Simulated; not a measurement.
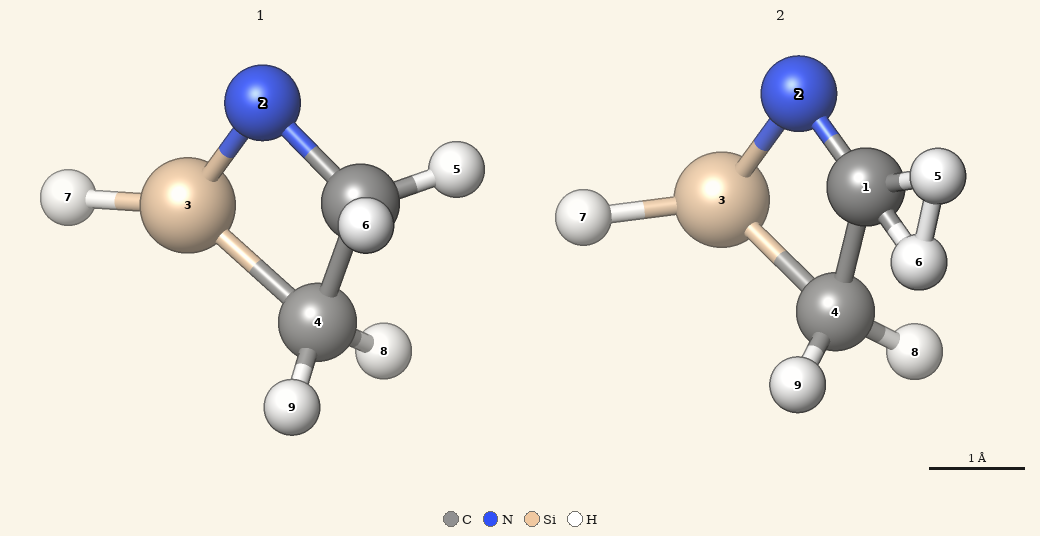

Two geometries of C$_{2}$H$_{5}$NSi, drawn at one scale. One is the start of a relaxation, the other its converged end. The picture is a ball-and-stick view, seen at a tilt.

These are results of an electronic-structure code, RKS PBE-D4/def2-SVP, not measurements. (force threshold 0.03 eV/Å; at most 250 steps)

**Which geometry has the lower energy?**

Structure 1 is the relaxed one. It is one of the separated reactants of a reaction. After 14 accepted moves (15 points after the start) the energy has fallen by 115.7 kcal/mol. The largest force component goes from 3.6 to 0.0072 eV/Å. The line search rejected the trial step at point 11 of the run. The atom that moves furthest after the best rigid fit is H5 (1.02 Å). Largest moves by element: H 1.02 Å, Si 0.49 Å, N 0.38 Å, C 0.28 Å. Near-neighbour distances that change, for instance: H5–H6 0.993 → 1.790 Å, C1–N2 1.282 → 1.498 Å, N2–Si3 1.783 → 1.667 Å, C1–C4 1.518 → 1.576 Å. Bond angles that change, for instance: N2–C1–H6 175.3° → 110.7°, H5–C1–H6 54.8° → 106.8°, C4–C1–H6 69.6° → 111.5°.

The run behind this (9 atoms in its input) took 21 s (wall time) on 2 threads of Arm Neoverse V2. Command: `dft run in.yaml --threads 2 --pin off --events-out ev --progress --plain --max-ram 4352MiB`. The host was shared with other jobs. The program was a development build.
